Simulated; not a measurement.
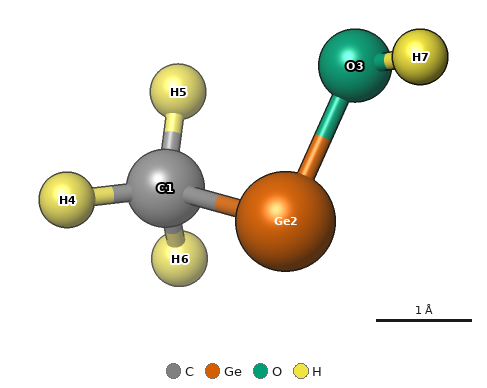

*The input geometry (ball-and-stick view, seen at a tilt; atoms are numbered from 1 in the order of the input). Sticks mark near contacts.*

Bond lengths as drawn: C–Ge 1.98 Å, C–H 1.10 Å, Ge–O 1.80 Å and H–O 0.96 Å.

Single-point calculation of CH4GeO

System: CH4GeO.
Method: RPA (PBE)/def2-SVP, RKS.

The geometry was optimised with PBE0/def2-SVP.

The program's output
```
Functional definition: PBE
  name "PBE"
  parameter kappa = 0.804
  parameter beta = 0.06672455060314922
  exchange = pbe_x(kappa = kappa, mu = beta*pi^2/3)
  correlation = pbe_c(beta = beta)
801 factors; integrals over basis functions are off by at most 1.1e-3 eV
mean field evaluation 1: about -59632.7236 eV, gradient 7.9e1 eV
mean field evaluation 2: about -59632.7200 eV, gradient 7.9e1 eV
mean field evaluation 4: about -59639.6004 eV, gradient 4.9e1 eV
mean field evaluation 8: about -59645.8884 eV, gradient 4.7e-1 eV
mean field evaluation 16: about -59645.8872 eV, gradient 9.0e-5 eV
mean field evaluation 32: about -59612.9550 eV, gradient 6.4e1 eV
mean field -59645.88717788 eV, -2191.9459243527 hartree, gradient 1.5e-6 eV, S^2 0.000000; 2 other end points of the search recorded, 0 dependent functions left out
11 core orbitals not correlated: weight in the atoms' cores, before any rotation towards them, 1.000 or more for the frozen orbitals, at most 0.000 for the correlated occupied ones
reference -59593.92612828 eV, -2190.0363910002 hartree; 14, 14 occupied and 55, 55 virtual orbitals, 801 factors
Total energy: -59617.06930958 eV, -2190.8868872262 hartree
```

The run was set up as follows.

The input
```yaml
crystal:
  periodic: [false, false, false]
  atoms:
    - {symbol: C, position_ang: [0.087201, 1.192784, 0.038931]}
    - {symbol: Ge, position_ang: [-0.704494, -0.468894, 0.778327]}
    - {symbol: O, position_ang: [0.712333, -1.502717, 0.386675]}
    - {symbol: H, position_ang: [0.174315, 1.949869, 0.837442]}
    - {symbol: H, position_ang: [1.079885, 0.999568, -0.394106]}
    - {symbol: H, position_ang: [-0.578533, 1.618901, -0.730924]}
    - {symbol: H, position_ang: [0.568593, -2.414511, 0.667155]}
basis:
  gaussian:
    orbitals: def2-SVP
total_charge: 0
hamiltonian:
  xc: {name: PBE}
correlation:
  method: rpa
  frozen_orbitals: {C: 1, Ge: 9, H: 0, O: 1}
```

Run as:
```bash
dft run run.yaml --threads 1 --pin off --max-ram 3480MiB --events-out events.jsonl --progress --plain --runs-dir runs
```

Summary

```csv
quantity,value
outcome,converged
total energy,−2190.886887 hartree
SCF energy,−2191.945925 hartree
correlation energy,−0.850496 hartree
basis functions,80
SCF solution under orbital rotations,stable
hardware,"1 thread of Arm Neoverse V2, 24 GiB of memory available, shared host"
wall time,3.6 s
peak memory,0.12 GiB
```
